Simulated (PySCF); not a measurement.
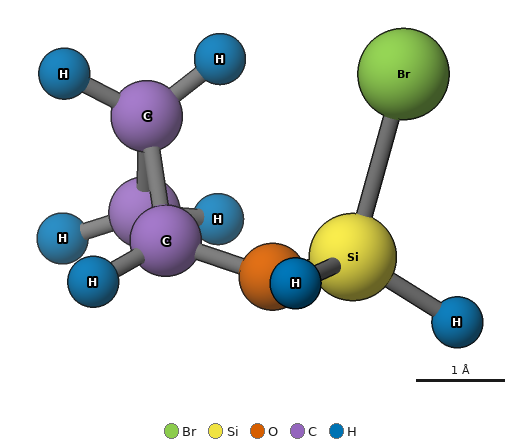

*The input geometry (ball-and-stick view, seen at a tilt).*

C3H7BrOSi: geometry relaxation

C3H7BrOSi, SMILES Br[SiH2]OC1CC1, computed with PBE0-D3(BJ)/def2-SVP geometry optimisation, gas phase (PySCF 2.14.0).

**Input file**
```
{"job": {"xc": "PBE0", "basis": "def2-SVP", "d3": "d3bj", "grid": 1, "shake": 0.01, "kind": "geom"}, "charge": 0, "multiplicity": 1}
Br     1.724680     2.382210    -0.873980
Si     2.165400     0.363570    -0.157300
O      0.841500    -0.562390    -0.179380
C     -0.317240    -0.533590     0.493730
C     -1.388300     0.475220     0.124330
C     -1.576830    -0.953850    -0.253510
H      2.738940     0.583300     1.169660
H      3.001130    -0.276190    -1.160650
H     -0.248490    -0.815590     1.558930
H     -1.152640     1.182550    -0.639050
H     -2.000390     0.892160     0.934860
H     -2.305900    -1.549170     0.273010
H     -1.476040    -1.205130    -1.300970
```

The first line tells a small driver script what to run in PySCF; the rest is the geometry in Å.

Hardware: 1 CPU thread, shared host.

Run as:
```bash
OMP_NUM_THREADS=1 python <driver script> task.json out
```

**The program's output**
```
step   0  E = -3056.26288340  max force = 0.049262
step   1  E = -3056.26938577  max force = 0.009719
step   2  E = -3056.26982864  max force = 0.004703
step   3  E = -3056.27004991  max force = 0.002671
step   4  E = -3056.27016482  max force = 0.003116
step   5  E = -3056.27025507  max force = 0.003192
step   6  E = -3056.27028790  max force = 0.001303
step   7  E = -3056.27029654  max force = 0.000583
step   8  E = -3056.27029897  max force = 0.000233
optimisation converged
```

**Trajectory as extended XYZ (Å, eV, eV/Å), 9 frames, from step=0 to step=8**
```
13
Properties=species:S:1:pos:R:3:forces:R:3 step=0 energy=-83165.14910
Br    1.7247    2.3822   -0.8740   -0.1851   0.8223  -0.2654
Si    2.1654    0.3636   -0.1573    0.4107   0.3124  -0.2443
O     0.8415   -0.5624   -0.1794    0.5675  -0.7965  -0.7241
C    -0.3172   -0.5336    0.4937   -2.5332   0.0906   0.4616
C    -1.3883    0.4752    0.1243   -0.0273  -0.3515   1.1697
C    -1.5768   -0.9538   -0.2535    0.7468   0.1646   0.4414
H     2.7389    0.5833    1.1697    0.2513  -0.1783   0.4802
H     3.0011   -0.2762   -1.1606    0.5935  -0.1973  -0.1813
H    -0.2485   -0.8156    1.5589   -0.0186   0.0089  -0.2111
H    -1.1526    1.1825   -0.6391    0.2498   0.5722  -0.7692
H    -2.0004    0.8922    0.9349    0.0981  -0.0573  -0.0798
H    -2.3059   -1.5492    0.2730   -0.3716  -0.2598   0.2980
H    -1.4760   -1.2051   -1.3010    0.2179  -0.1304  -0.3759
13
Properties=species:S:1:pos:R:3:forces:R:3 step=1 energy=-83165.32604
Br    1.6981    2.3992   -0.9539    0.0165  -0.0510   0.0116
Si    2.1552    0.3114   -0.2956   -0.0303   0.0511   0.1722
O     0.8144   -0.6491   -0.3315   -0.4998  -0.0754   0.0494
C    -0.3458   -0.5814    0.4634    0.4076   0.1396  -0.3628
C    -1.3237    0.5346    0.2636    0.0996   0.1808  -0.1348
C    -1.6583   -0.8567   -0.1909    0.0907  -0.1883  -0.0861
H     2.7135    0.4125    1.0807   -0.0140   0.0351   0.0318
H     3.1404   -0.2721   -1.2344   -0.0607  -0.0111  -0.0700
H    -0.1809   -0.9554    1.4757   -0.0126  -0.0422   0.1596
H    -1.0813    1.2687   -0.5141   -0.0258  -0.0941   0.1060
H    -1.8241    0.9541    1.1394   -0.0198  -0.0148   0.0307
H    -2.4039   -1.4394    0.3586    0.0457   0.0191  -0.0026
H    -1.6249   -1.0576   -1.2677    0.0027   0.0511   0.0950
13
Properties=species:S:1:pos:R:3:forces:R:3 step=2 energy=-83165.33809
Br    1.6859    2.4112   -0.8996    0.0107  -0.0074   0.0100
Si    2.1429    0.3129   -0.2864    0.0900   0.0507   0.0657
O     0.8041   -0.6471   -0.3455   -0.2180  -0.0809  -0.0305
C    -0.3373   -0.5731    0.4572    0.2419   0.0383  -0.0704
C    -1.3186    0.5362    0.2470   -0.0204   0.0666   0.0041
C    -1.6461   -0.8665   -0.1865   -0.0234  -0.0976   0.0059
H     2.7101    0.3872    1.0895   -0.0275   0.0086   0.0001
H     3.1055   -0.2531   -1.2595   -0.0173   0.0044  -0.0166
H    -0.1672   -0.9355    1.4783   -0.0287   0.0196   0.0173
H    -1.0837    1.2584   -0.5385   -0.0007  -0.0120   0.0108
H    -1.8182    0.9633    1.1207   -0.0117  -0.0212   0.0002
H    -2.3825   -1.4472    0.3749   -0.0058   0.0160   0.0032
H    -1.6162   -1.0777   -1.2585    0.0108   0.0150   0.0001
13
Properties=species:S:1:pos:R:3:forces:R:3 step=3 energy=-83165.34411
Br    1.7144    2.4363   -0.8228   -0.0064   0.0051   0.0040
Si    2.1454    0.3145   -0.2830    0.0900   0.0333   0.0048
O     0.7965   -0.6325   -0.3730   -0.0167   0.0190  -0.1177
C    -0.3270   -0.5511    0.4420    0.0119  -0.0739   0.1374
C    -1.3347    0.5348    0.2280   -0.0002  -0.0215  -0.0054
C    -1.6384   -0.8845   -0.1750   -0.0522  -0.0083   0.0553
H     2.7083    0.3392    1.0961   -0.0141  -0.0104  -0.0041
H     3.0914   -0.2292   -1.2849    0.0076   0.0041   0.0136
H    -0.1412   -0.8908    1.4700   -0.0293   0.0374  -0.0169
H    -1.1267    1.2465   -0.5723    0.0063   0.0329  -0.0382
H    -1.8335    0.9639    1.1013    0.0105  -0.0134  -0.0009
H    -2.3566   -1.4648    0.4092   -0.0145  -0.0030  -0.0006
H    -1.6193   -1.1133   -1.2425    0.0071  -0.0013  -0.0313
13
Properties=species:S:1:pos:R:3:forces:R:3 step=4 energy=-83165.34724
Br    1.7290    2.4697   -0.7097   -0.0007   0.0133  -0.0056
Si    2.1449    0.3210   -0.2811    0.0227  -0.0102  -0.0172
O     0.7861   -0.6130   -0.4092    0.1602  -0.0126  -0.1297
C    -0.3176   -0.5392    0.4277   -0.1460   0.0245   0.1459
C    -1.3395    0.5299    0.1950   -0.0716  -0.0897   0.0742
C    -1.6368   -0.9069   -0.1542   -0.0089   0.0655   0.0044
H     2.7029    0.2727    1.0986    0.0070  -0.0172  -0.0039
H     3.0790   -0.1802   -1.3153    0.0191  -0.0007   0.0244
H    -0.1146   -0.8427    1.4641    0.0146   0.0312  -0.0351
H    -1.1519    1.2174   -0.6313    0.0133   0.0196  -0.0305
H    -1.8289    0.9791    1.0631   -0.0007   0.0075  -0.0045
H    -2.3406   -1.4729    0.4604   -0.0086  -0.0060   0.0011
H    -1.6334   -1.1660   -1.2150   -0.0004  -0.0253  -0.0235
13
Properties=species:S:1:pos:R:3:forces:R:3 step=5 energy=-83165.34969
Br    1.7773    2.4926   -0.6314   -0.0089   0.0036  -0.0034
Si    2.1550    0.3228   -0.2827   -0.0328  -0.0375  -0.0145
O     0.7791   -0.5854   -0.4416    0.1366   0.0543  -0.0831
C    -0.3140   -0.5143    0.4124   -0.1641  -0.0066   0.1240
C    -1.3648    0.5260    0.1762   -0.0178  -0.0700   0.0186
C    -1.6353   -0.9238   -0.1386    0.0181   0.0694  -0.0114
H     2.7050    0.2108    1.0964    0.0155  -0.0103  -0.0028
H     3.0828   -0.1574   -1.3319    0.0186  -0.0055   0.0160
H    -0.0904   -0.7879    1.4525    0.0293   0.0149  -0.0241
H    -1.2060    1.2010   -0.6675    0.0066   0.0074  -0.0100
H    -1.8498    0.9807    1.0438    0.0044   0.0132  -0.0048
H    -2.3176   -1.4904    0.4996    0.0004  -0.0140  -0.0017
H    -1.6426   -1.2058   -1.1941   -0.0058  -0.0189  -0.0029
13
Properties=species:S:1:pos:R:3:forces:R:3 step=6 energy=-83165.35058
Br    1.8158    2.5077   -0.5658   -0.0084  -0.0035  -0.0036
Si    2.1635    0.3232   -0.2843   -0.0442  -0.0431  -0.0001
O     0.7721   -0.5572   -0.4658    0.0438   0.0574  -0.0086
C    -0.3148   -0.4930    0.4027   -0.0670  -0.0036   0.0282
C    -1.3872    0.5228    0.1609    0.0068  -0.0200  -0.0106
C    -1.6345   -0.9357   -0.1261    0.0240   0.0253  -0.0193
H     2.7128    0.1568    1.0897    0.0115   0.0007  -0.0005
H     3.0870   -0.1412   -1.3444    0.0063  -0.0030   0.0029
H    -0.0721   -0.7419    1.4440    0.0273  -0.0016  -0.0013
H    -1.2486    1.1859   -0.6966    0.0029  -0.0051   0.0092
H    -1.8693    0.9850    1.0262   -0.0014   0.0098  -0.0040
H    -2.2984   -1.5053    0.5290    0.0040  -0.0064  -0.0017
H    -1.6476   -1.2382   -1.1764   -0.0056  -0.0067   0.0093
13
Properties=species:S:1:pos:R:3:forces:R:3 step=7 energy=-83165.35082
Br    1.8244    2.5095   -0.5516   -0.0033  -0.0010  -0.0017
Si    2.1657    0.3223   -0.2845   -0.0196  -0.0243   0.0014
O     0.7694   -0.5471   -0.4703   -0.0045   0.0300   0.0131
C    -0.3164   -0.4865    0.4021   -0.0049  -0.0018  -0.0067
C    -1.3942    0.5222    0.1577    0.0066   0.0024  -0.0084
C    -1.6340   -0.9381   -0.1233    0.0119  -0.0024  -0.0116
H     2.7192    0.1434    1.0865    0.0030   0.0033   0.0001
H     3.0872   -0.1397   -1.3476    0.0002  -0.0010  -0.0011
H    -0.0669   -0.7299    1.4429    0.0120  -0.0036   0.0037
H    -1.2589    1.1822   -0.7026    0.0030  -0.0037   0.0066
H    -1.8773    0.9870    1.0212   -0.0035   0.0031  -0.0026
H    -2.2928   -1.5103    0.5347    0.0016   0.0008   0.0007
H    -1.6469   -1.2461   -1.1720   -0.0025  -0.0017   0.0063
13
Properties=species:S:1:pos:R:3:forces:R:3 step=8 energy=-83165.35089
Br    1.8275    2.5100   -0.5461   -0.0003   0.0011  -0.0007
Si    2.1661    0.3216   -0.2848   -0.0010  -0.0076  -0.0012
O     0.7675   -0.5421   -0.4711   -0.0109   0.0072   0.0120
C    -0.3170   -0.4836    0.4029    0.0114   0.0003  -0.0090
C    -1.3968    0.5221    0.1561    0.0001   0.0048   0.0010
C    -1.6332   -0.9394   -0.1218    0.0018  -0.0076  -0.0062
H     2.7229    0.1382    1.0844   -0.0010   0.0021   0.0002
H     3.0851   -0.1397   -1.3504   -0.0013  -0.0002  -0.0009
H    -0.0644   -0.7248    1.4436    0.0020  -0.0013   0.0012
H    -1.2614    1.1803   -0.7053    0.0026  -0.0008   0.0009
H    -1.8818    0.9885    1.0177   -0.0027  -0.0006  -0.0015
H    -2.2906   -1.5119    0.5373   -0.0001   0.0037   0.0025
H    -1.6453   -1.2503   -1.1695   -0.0005  -0.0012   0.0017
```

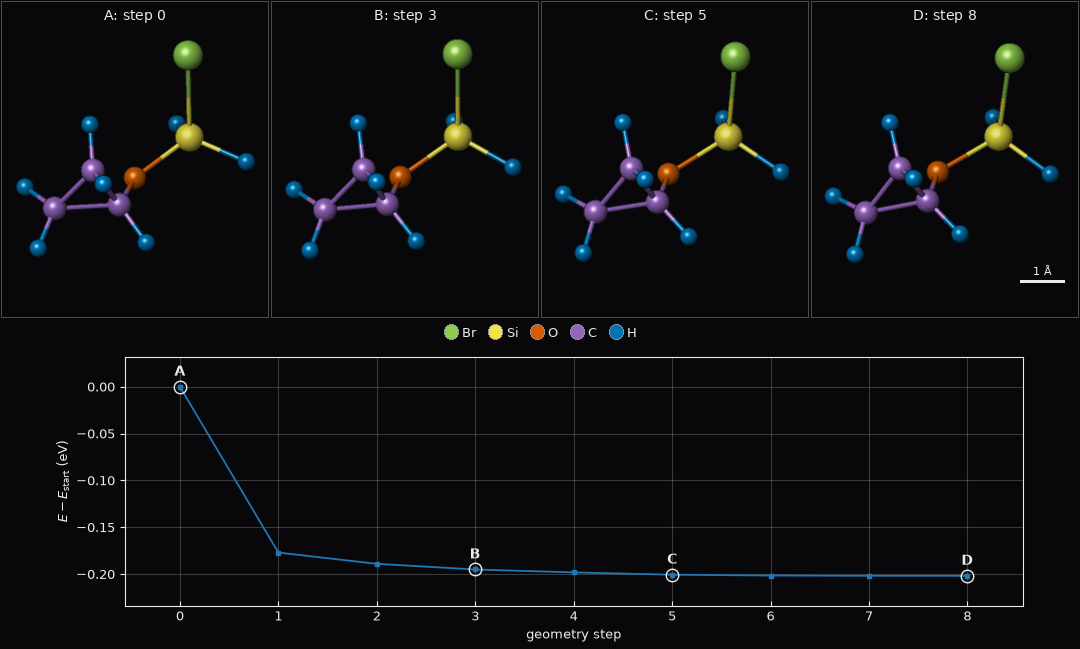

*Frames of the relaxation (ball-and-stick view, seen at a tilt) above the curves, on which the letters mark them (steps are counted from 0).*

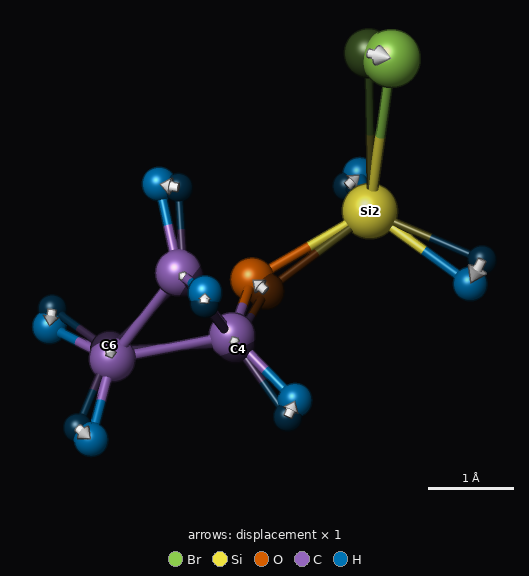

*Start (faint) and end (solid) with the displacements as white arrows, at true length (ball-and-stick view, seen at a tilt). The two geometries are laid on each other by the best rigid fit.*

H7 moves most after the best rigid fit: 0.33 Å. By element the largest moves are H 0.33 Å, Br 0.32 Å, O 0.22 Å, C 0.11 Å, Si 0.03 Å. Among the contacts that change: O3–C4 1.340 → 1.394 Å, Br1–Si2 2.187 → 2.230 Å, Si2–O3 1.616 → 1.654 Å, C4–C6 1.524 → 1.488 Å. Among the angles that change: Si2–O3–C4 133.6° → 124.4°, H7–Si2–H8 117.8° → 113.0°, O3–Si2–H8 102.1° → 106.3°. After 8 geometry steps the energy has fallen by 0.202 eV. The largest force component goes from 2.5 to 0.012 eV/Å. (Atoms are counted from 1 in the order of the input.)

**Summary**

| quantity | value |
| --- | --- |
| outcome | converged |
| total energy | −3056.270299 hartree |
| dipole moment | 1.44 D |
| point group | C1 |
| wall time | 3.3 min |
| peak memory | 0.56 GiB |

Hardware: one thread of Intel Xeon at 2.5 GHz. The machine was shared with other jobs.
